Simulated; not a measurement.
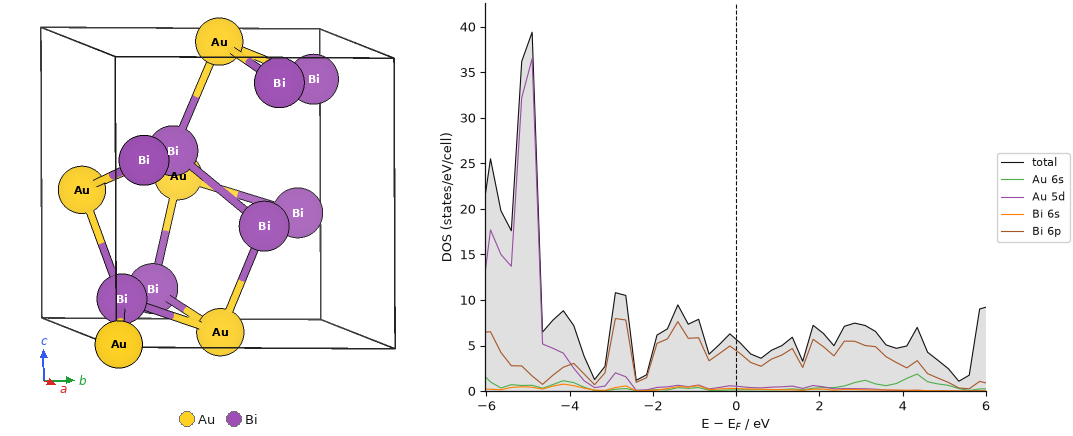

Write a caption that states what the plot shows.

Density of states of Bi2Au, space group P1, 12 atoms in the cell, a structure borrowed from another compound, beside the structure. DFT with r2SCAN, PAW plane waves, no spin polarisation, 3×3×3 k mesh, 500 eV cutoff, Fermi-Dirac smearing of 0.1 eV. Energies are counted from the Fermi level. The partial curves are projected on Löwdin-orthogonalised atomic shells.

It is a metal. The density of states at the Fermi level is about 5.8 per eV and cell (mean within 0.25 eV), or 0.48 per atom. By projected weight, the states within 0.3 eV of the Fermi level are Bi 6p (80 %). Over the range shown, the centre of the Au 5d weight lies 4.7 eV below the Fermi level, and the shell is essentially full. The tallest peak in the window is at −4.9 eV; by projected weight it is Au 5d almost alone.

The structure was built from a prototype or by substitution, so it need not be a known phase. The atoms aren't at rest in this cell (largest force 1.5 eV/Å), so the relaxed material can differ. Spin-orbit coupling is left out, which matters for Bi and Au.

Time and hardware: the run behind this (12 atoms in its input) needed 3 min of wall time on one thread (processor not recorded). The program was a development build.
